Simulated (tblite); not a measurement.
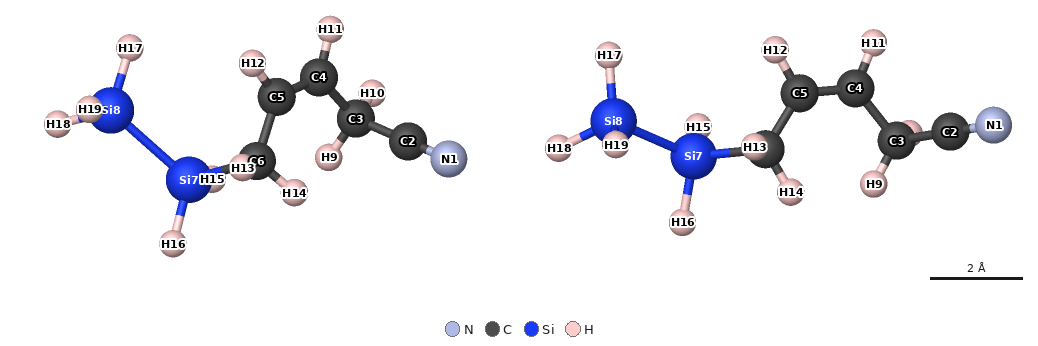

Two geometries of C₅H₁₁NSi₂, drawn at one scale. One is the start of a relaxation, the other its converged end. The picture is a ball-and-stick view, seen at a tilt.

Method: tblite, GFN2-xTB geometry optimisation, gas phase. 

**Which geometry has the lower energy?**

The left one is the relaxed one. The energy falls by 0.462 eV in 112 geometry steps. H15 moves most after the best rigid fit: 1.38 Å. Largest moves by element: H 1.38 Å, N 1.08 Å, C 0.76 Å, Si 0.68 Å. Among the contacts that change: Si7–Si8 2.231 → 2.311 Å, C6–Si7 1.859 → 1.922 Å, C6–H13 1.135 → 1.090 Å, C2–C3 1.477 → 1.443 Å. Bond angles that change, for instance: Si8–Si7–H16 106.3° → 115.0°, H17–Si8–H19 114.0° → 106.5°, Si7–Si8–H18 105.9° → 111.9°. Among other motions, groups turn about C6–Si7 by about 40°, C3–C4 by about 30°, C5–C6 by about 25°. Cost: 0.68 s on 1 thread of AMD EPYC 9B45, with other jobs on the host.
